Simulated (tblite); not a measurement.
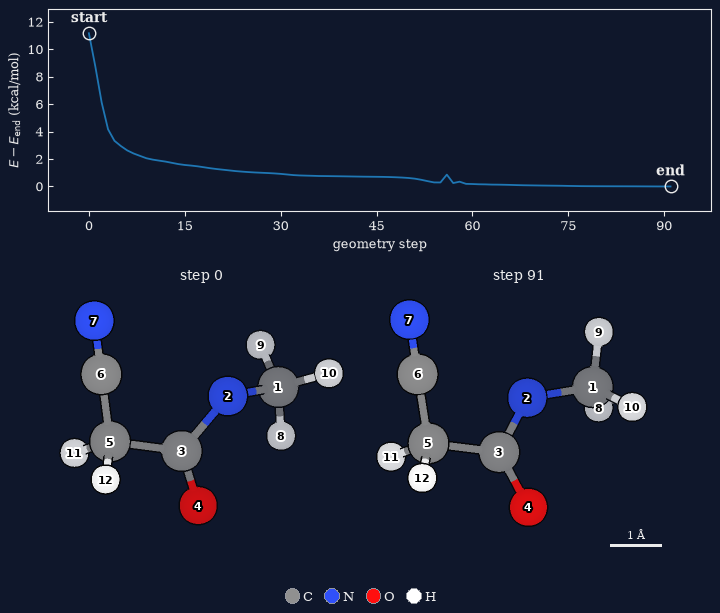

First and last geometry of a relaxation of C$_{4}$H$_{5}$N$_{2}$O (multiplicity 2), with the history of the run. The picture is a ball-and-stick view, seen at a tilt.

Theory: GFN2-xTB geometry optimisation, gas phase in tblite. 

### What do the curves and the structures tell?

It converged. H8 moves most after the best rigid fit: 0.79 Å. Largest moves by element: H 0.79 Å, N 0.73 Å, O 0.55 Å, C 0.11 Å. Near-neighbour distances that change, for instance: N2–C3 1.422 → 1.307 Å, C1–N2 1.461 → 1.397 Å, C5–H12 1.125 → 1.093 Å, C1–H10 1.120 → 1.095 Å. Bond angles that change, for instance: C1–N2–C3 116.4° → 130.6°, N2–C1–H8 106.1° → 111.6°, C3–C5–H12 103.7° → 109.0°. Among other motions, groups turn about C1–N2 by about 95°, N2–C3 by about 40°, C3–C5 by about 30°. After 91 geometry steps the energy has fallen by 11.2 kcal/mol.

```csv
step,"E − E(0), kcal/mol"
0,0.00
1,-2.40
2,-5.05
3,-7.00
4,-7.84
5,-8.22
6,-8.54
7,-8.76
8,-8.94
9,-9.11
10,-9.21
14,-9.54
19,-9.84
23,-10.05
27,-10.17
31,-10.29
36,-10.41
40,-10.43
44,-10.46
48,-10.50
53,-10.78
57,-10.92
61,-11.01
65,-11.04
70,-11.09
74,-11.12
78,-11.15
82,-11.16
87,-11.16
91,-11.17
```

Run time: the GFN2-xTB geometry optimisation behind this (12 atoms in its input) took 0.45 s on one thread of Arm Neoverse V1, with a peak memory of 0.17 GiB. The host was shared with other jobs, which can slow a run.
